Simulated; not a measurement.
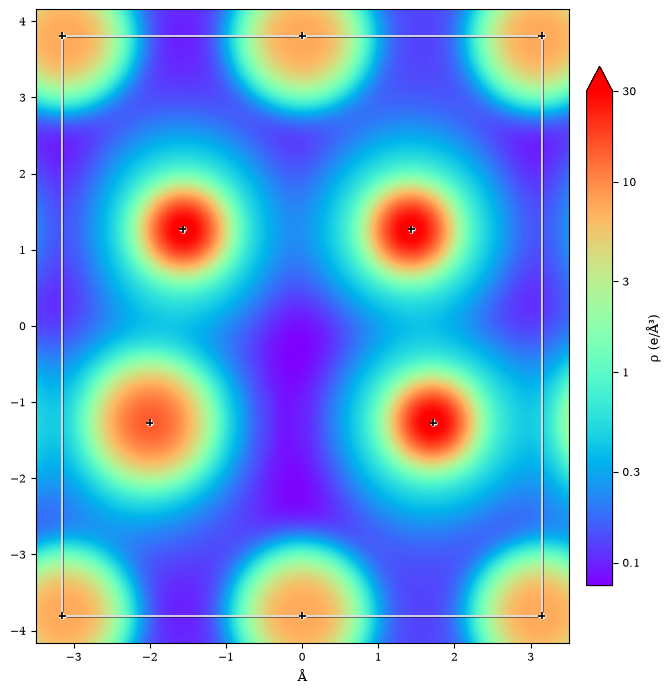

The valence electron density on a plane through atoms (crosses mark nuclei in the plane).

Method: DFT, r2SCAN+rVV10, plane waves, PAW.

Candidates:
A. KSi₂Sb₃, a = 3.94 Å, b = 3.94 Å, c = 11.88 Å, α = 90.00°, β = 90.00°, γ = 120.00°. Space group P-3m1; a cell that goes back to a database of computed crystals (as listed there, or changed since), not necessarily the ambient phase; started from the CaSm2S3-164 prototype, which need not be the ambient phase.
B. La₂LuSb₃, a = 6.90 Å, b = 6.90 Å, c = 12.97 Å, α = 90.00°, β = 90.00°, γ = 120.00°. Space group R-3m; a cell that goes back to a database of computed crystals (as listed there, or changed since), not necessarily the ambient phase; started from the Mg2SiNi3-166 prototype, which need not be the ambient phase.
C. Sc₂As₃Rh, a = 4.40 Å, b = 4.40 Å, c = 6.30 Å, α = 90.00°, β = 90.00°, γ = 120.00°. Space group P3m1; a cell that goes back to a database of computed crystals (as listed there, or changed since), not necessarily the ambient phase; started from the Y2Ga3Cu-156 prototype, which need not be the ambient phase; computed without spin polarisation.

Which candidate gave the map?

Answer. Candidate C: Sc₂As₃Rh on the (110) plane of the conventional cell, which holds Sc, As and Rh. As–As (2.55 Å): ρ at the midpoint is about 0.4 e/Å³. As–Rh (2.58 Å): the density is about 0.42 e/Å³ at the midpoint.

Wall-clock times with 6 atoms in the input: r2SCAN+rVV10 single point (2 runs), 43 to 90 s each; r2SCAN+rVV10 relaxation, 3 min. They ran on 2 threads of Arm Neoverse V2 or Intel Xeon at 2.5 GHz (Skylake/Cascade Lake). The times give a sense of scale, and aren't a controlled comparison. The hosts were shared, so the times are rough. The program was a development build.
